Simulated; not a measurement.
SiPH$_{6}$F: several calculations on one system

**1. Relaxation**

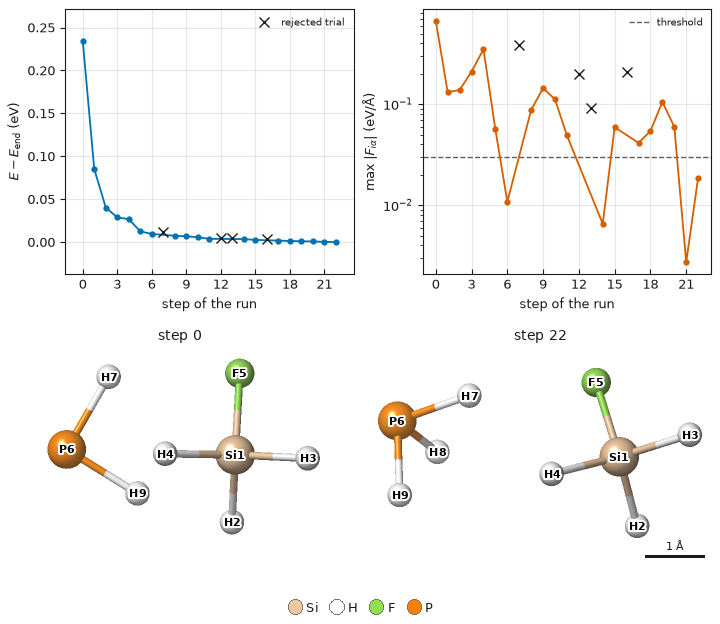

First and last geometry of a relaxation of SiPH6F, with the history of the run. A ball-and-stick model, seen from a free direction.

The run was meant to prepare an end point of a later path (reaction) calculation, from a guessed geometry; whether the relaxed structure still is that end point isn't judged here.

All numbers below come from an electronic-structure code, RKS PBE/def2-SVP.

Input
```yaml
crystal:
  periodic: [false, false, false]
  atoms:
    - { symbol: Si, position_ang: [0.283048, 0.013903, -0.078884] }
    - { symbol: H, position_ang: [0.389665, 0.025105, 1.391603] }
    - { symbol: H, position_ang: [1.647502, -0.0055, -0.702551] }
    - { symbol: H, position_ang: [-0.463009, 1.218021, -0.556873] }
    - { symbol: F, position_ang: [-0.485587, -1.349848, -0.574895] }
    - { symbol: P, position_ang: [-2.816319, 0.204569, 1.292748] }
    - { symbol: H, position_ang: [-2.708358, -0.84607, 0.31676] }
    - { symbol: H, position_ang: [-3.277687, -0.718962, 2.307341] }
    - { symbol: H, position_ang: [-1.454855, 0.040682, 1.69475] }
basis:
  gaussian: { orbitals: def2-SVP }
hamiltonian:
  xc: pbe
relax:
  f_tol: 0.03
  max_steps: 50
output:
  orbitals: {}
```

Run as
```bash
dft run input.yaml --threads 1 --pin off --max-ram 2048MiB --backend cpu --events-out ev --progress --plain --runs-dir out
```

Read the history and describe the run.

Answer. It converged. H9 moves most after the best rigid fit: 1.68 Å. By element the largest moves are H 1.68 Å, P 0.97 Å, Si 0.48 Å, F 0.22 Å. Some distances before and after: Si1–H2 1.474 → 1.501 Å, P6–H9 1.429 → 1.443 Å, Si1–H4 1.495 → 1.501 Å, P6–H8 1.447 → 1.442 Å. The energy falls by 0.234 eV in 18 accepted moves (22 points after the start). The largest force component goes from 0.67 to 0.019 eV/Å. The line search rejected the trial steps at points 7, 12, 13, 16 of the run, counted from 0. The forces were under the threshold at step 6 (counted from 0), but the run went on from there.

**2. Relaxation**

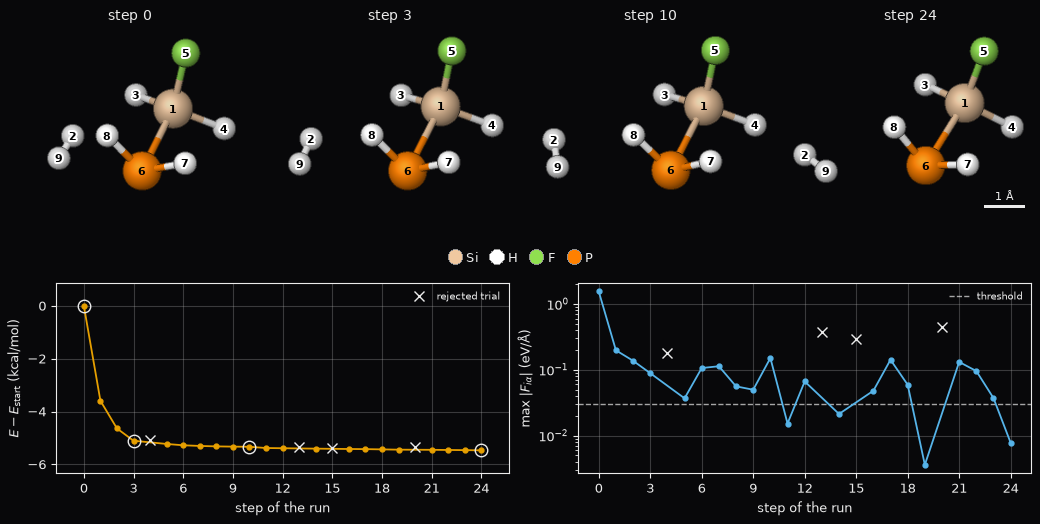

Frames of a relaxation of SiPH₆F, marked on the history of the run. Style: ball-and-stick. Shown from a free direction.

The run was meant to prepare an end point of a later path (reaction) calculation, from a guessed geometry; whether the relaxed structure still is that end point isn't judged here.

The calculation used RKS PBE/def2-SVP.

Input
```yaml
crystal:
  periodic: [false, false, false]
  atoms:
    - { symbol: Si, position_ang: [-0.560665, -0.052629, -0.341185] }
    - { symbol: H, position_ang: [0.098973, 0.081133, 2.243628] }
    - { symbol: H, position_ang: [0.76091, 0.097521, 0.350636] }
    - { symbol: H, position_ang: [-0.69196, 1.016327, -1.390543] }
    - { symbol: F, position_ang: [-0.524542, -1.507474, -1.114788] }
    - { symbol: P, position_ang: [-2.282554, 0.144682, 1.021945] }
    - { symbol: H, position_ang: [-3.198456, -0.26021, -0.017501] }
    - { symbol: H, position_ang: [-2.144555, -1.187789, 1.548634] }
    - { symbol: H, position_ang: [-0.34275, 0.250338, 2.789174] }
basis:
  gaussian: { orbitals: def2-SVP }
hamiltonian:
  xc: pbe
relax:
  f_tol: 0.03
  max_steps: 50
output:
  orbitals: {}
```

Launched with:
```bash
dft run input.yaml --threads 1 --pin off --max-ram 2048MiB --backend cpu --events-out ev --progress --plain --runs-dir out
```

**What happens along the run?**

The largest move after the best rigid fit is that of H2, 1.34 Å. By element the largest moves are H 1.34 Å, F 0.49 Å, Si 0.34 Å, P 0.17 Å. Near-neighbour distances that change, for instance: Si1–P6 2.205 → 2.264 Å, H2–H9 0.722 → 0.769 Å, Si1–F5 1.648 → 1.644 Å. Bond angles that change, for instance: H3–Si1–P6 113.2° → 108.6°. After 20 accepted moves (24 points after the start) the energy has fallen by 5.47 kcal/mol. Largest force component: 1.6 eV/Å at the start, 0.0078 eV/Å at the end. The line search rejected the trial steps at points 4, 13, 15, 20 of the run, counted from 0. The forces were under the threshold at step 11 (counted from 0), but the run went on from there. Cost: 45 s on 1 thread of Arm Neoverse V2 (shared host), peak memory 0.14 GiB. From step 0 to 3: H2 moves most (0.58 Å), energy −5.11 kcal/mol. From step 3 to 10: H2 moves most (0.44 Å), energy −0.23 kcal/mol. From step 10 to 24: H2 moves most (0.41 Å), energy −0.13 kcal/mol.

| step | E − E(0), kcal/mol | largest force component, eV/Å | note |
| --- | --- | --- | --- |
| 0 | 0.00 | 1.5539 |  |
| 1 | -3.59 | 0.1978 |  |
| 2 | -4.64 | 0.1372 |  |
| 3 | -5.11 | 0.0888 |  |
| 4 | -5.09 | 0.1786 | rejected |
| 5 | -5.23 | 0.0368 |  |
| 6 | -5.28 | 0.1063 |  |
| 7 | -5.30 | 0.1132 |  |
| 8 | -5.32 | 0.0560 |  |
| 9 | -5.33 | 0.0498 |  |
| 10 | -5.33 | 0.1510 |  |
| 11 | -5.38 | 0.0153 |  |
| 12 | -5.39 | 0.0665 |  |
| 13 | -5.34 | 0.3708 | rejected |
| 14 | -5.40 | 0.0213 |  |
| 15 | -5.38 | 0.2987 | rejected |
| 16 | -5.42 | 0.0480 |  |
| 17 | -5.42 | 0.1420 |  |
| 18 | -5.43 | 0.0592 |  |
| 19 | -5.44 | 0.0036 |  |
| 20 | -5.36 | 0.4500 | rejected |
| 21 | -5.45 | 0.1316 |  |
| 22 | -5.46 | 0.0957 |  |
| 23 | -5.46 | 0.0371 |  |
| 24 | -5.47 | 0.0078 |  |

**3. Path**

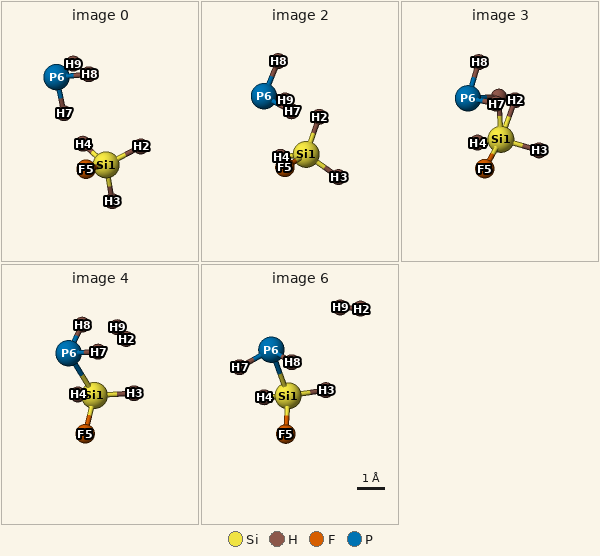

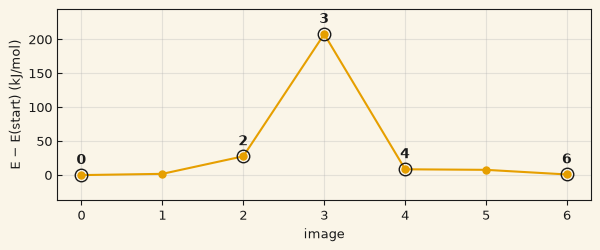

NEB run on SiPH$_{6}$F, made up at the start of SiH3F and PH$_{3}$. Images are numbered from 0 (start) to 6 (end). A ball-and-stick model, seen from a free direction.

Theory: RKS PBE/def2-SVP. Set-up: 5 movable images; climbing image; force threshold 0.05 eV/Å; iteration limit 60; starting path through a guess of the saddle point.

Read off the barrier and say what moves.

The two ends have nearly the same energy, and the highest point, image 3, lies 207.8 kJ/mol above the start. Breaking: P6–H9 (1.44 → 1.77 at the top → 3.11 Å), Si1–H2 (1.50 → 1.67 at the top → 4.34 Å). Forming: H2–H9 (4.26 → 1.18 at the top → 0.77 Å), Si1–P6 (4.70 → 2.65 at the top → 2.26 Å). The band is converged. At the top, the vibrational analysis gives one imaginary mode (1021i cm⁻¹), as a transition state must have.

Limits of the set-up: the start holds two separate molecules, 2.5 Å apart at their closest, whose relative position is a soft coordinate and is computed without a dispersion correction.
